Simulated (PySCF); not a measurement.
## Run report: C3H4O2SSi, NMR shielding calculation

C3H4O2SSi, computed with GIAO PBE0/IGLO-III NMR shielding, non-relativistic, gas phase (PySCF 2.14.0).

The geometry comes from this level: PBE0-D3(BJ)/def2-SVP. Figures and captions count atoms from 1; the log counts them from 0 in places.

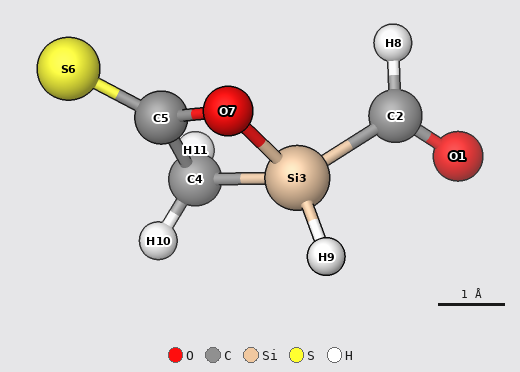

The structure (ball-and-stick view, seen on its broad side; atoms are numbered from 1 in the order of the input). Bond lengths as drawn: C–C 1.53 Å, C–H 1.10 to 1.12 Å, C–O 1.21 to 1.36 Å, C–S 1.61 Å, C–Si 1.88 to 1.92 Å, H–Si 1.48 Å and O–Si 1.74 Å.

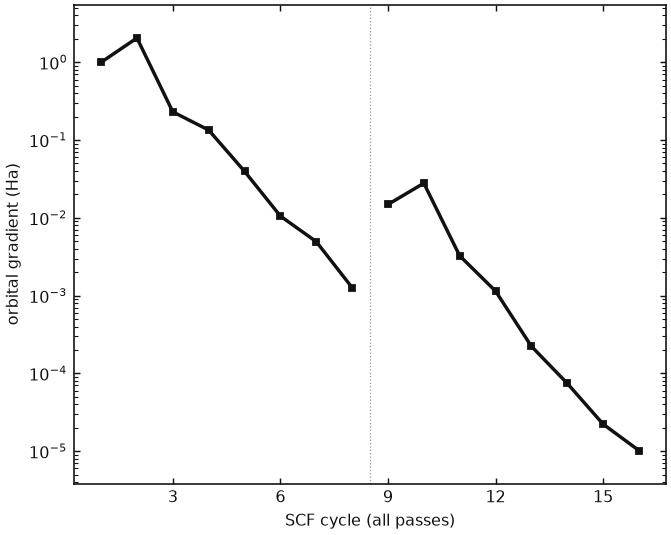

Convergence of the self-consistent field: orbital gradient against the SCF cycle. The dotted line marks the change from a coarse to the final integration grid. The first 8 cycles use a coarse grid, the final grid takes over at cycle 9, and the field converges after 16 cycles in all.

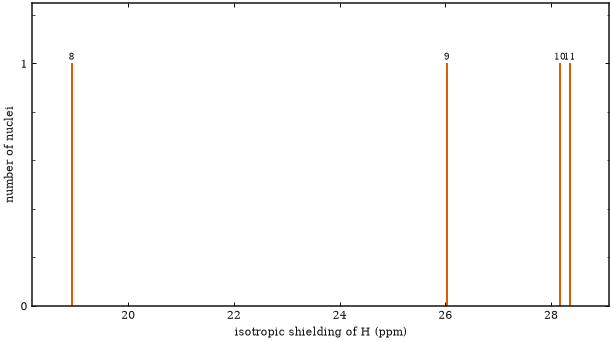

Isotropic shieldings of the hydrogen nuclei in this fixed geometry, labelled by atom number; shielding grows to the right, so chemical shift grows to the left. The least shielded is H8 (18.9 ppm), the most shielded H11 (28.4 ppm).

The input that produced these results follows, with the program's output.

**Input**
```
{"job": {"kind": "nmr", "xc": "PBE0", "basis": "IGLO-III", "pop": true}, "charge": 0, "multiplicity": 1}
O     -2.978462    -0.711982     0.008173
C     -2.036842    -0.462629     0.719605
Si    -0.569940     0.551292     0.012888
C      1.045666    -0.369020    -0.269867
C      1.514125     0.438817     0.939321
S      2.930471     0.424572     1.710824
O      0.446702     1.209992     1.260167
H     -1.990492    -0.852783     1.772979
H     -1.050629     1.566937    -0.955387
H      1.612514    -0.122189    -1.179895
H      1.094875    -1.455800    -0.113703
```

The first line tells a small driver script what to run in PySCF; the rest is the geometry in Å.

Launched with:
```bash
OMP_NUM_THREADS=1 python <driver script> task.json out
```

**The program's output**
```
coarse grid: 11160 points
cycle   1  E = -954.2119209115  dE =  1.113e+00  |g| = 9.984e-01  |ddm| = 2.776e+00
cycle   2  E = -953.5827283859  dE =  6.292e-01  |g| = 2.051e+00  |ddm| = 1.837e+00
cycle   3  E = -954.3970757939  dE = -8.143e-01  |g| = 2.303e-01  |ddm| = 1.222e+00
cycle   4  E = -954.4048512522  dE = -7.775e-03  |g| = 1.344e-01  |ddm| = 2.551e-01
cycle   5  E = -954.4076739482  dE = -2.823e-03  |g| = 3.964e-02  |ddm| = 7.396e-02
cycle   6  E = -954.4079917680  dE = -3.178e-04  |g| = 1.054e-02  |ddm| = 5.048e-02
cycle   7  E = -954.4080117602  dE = -1.999e-05  |g| = 4.945e-03  |ddm| = 9.755e-03
cycle   8  E = -954.4080173635  dE = -5.603e-06  |g| = 1.270e-03  |ddm| = 3.762e-03
final grid: 101200 points
cycle   9  E = -954.4159694027  dE = -5.716e-05  |g| = 1.485e-02  |ddm| = 4.138e-02
cycle  10  E = -954.4158454783  dE =  1.239e-04  |g| = 2.788e-02  |ddm| = 2.518e-02
cycle  11  E = -954.4160082804  dE = -1.628e-04  |g| = 3.254e-03  |ddm| = 1.676e-02
cycle  12  E = -954.4160101880  dE = -1.908e-06  |g| = 1.145e-03  |ddm| = 2.323e-03
cycle  13  E = -954.4160104157  dE = -2.277e-07  |g| = 2.234e-04  |ddm| = 6.940e-04
cycle  14  E = -954.4160104247  dE = -9.037e-09  |g| = 7.458e-05  |ddm| = 3.487e-04
cycle  15  E = -954.4160104261  dE = -1.392e-09  |g| = 2.231e-05  |ddm| = 7.486e-05
cycle  16  E = -954.4160104262  dE = -8.231e-11  |g| = 1.021e-05  |ddm| = 1.762e-05
converged SCF energy = -954.4160104262

GIAO shielding tensors (ppm)
atom      isotropic    diamagn.    paramagn.     s11        s22        s33       span
  0 O     -611.202     393.469   -1004.671  -1699.542   -561.030    426.966   2126.507
  1 C      -66.125     250.082    -316.207   -186.810    -98.746     87.180    273.991
  2 Si     370.314     892.208    -521.894    326.947    376.645    407.350     80.403
  3 C      145.130     258.621    -113.490    112.957    129.435    192.999     80.041
  4 C      -46.534     245.207    -291.740   -225.579     23.011     62.966    288.545
  5 S       18.645    1060.090   -1041.445   -423.075      9.842    469.168    892.243
  6 O      -18.558     400.594    -419.152   -254.944     17.973    181.296    436.240
  7 H       18.931      26.710      -7.779     12.680     20.614     23.500     10.820
  8 H       26.030      30.050      -4.020     23.528     24.389     30.172      6.645
  9 H       28.170      30.756      -2.586     25.267     27.482     31.761      6.494
 10 H       28.353      31.430      -3.077     25.703     27.547     31.808      6.104
```

**Key numbers**

| quantity | value |
| --- | --- |
| outcome | converged |
| total energy | −954.416010 hartree |
| HOMO | −6.71 eV |
| LUMO | −2.55 eV |
| dipole moment | 1.93 D |
| isotropic shielding, O | −611.2 to −18.6 ppm |
| isotropic shielding, C | −66.1 to 145.1 ppm |
| isotropic shielding, Si | 370.3 ppm |
| isotropic shielding, S | 18.6 ppm |
| isotropic shielding, H | 18.9 to 28.4 ppm |
| hardware | 1 CPU thread, shared host |
| wall time | 56 s |
| peak memory | 1.2 GiB |

Hardware used: one thread of Arm Neoverse V1. The machine was shared with other jobs.
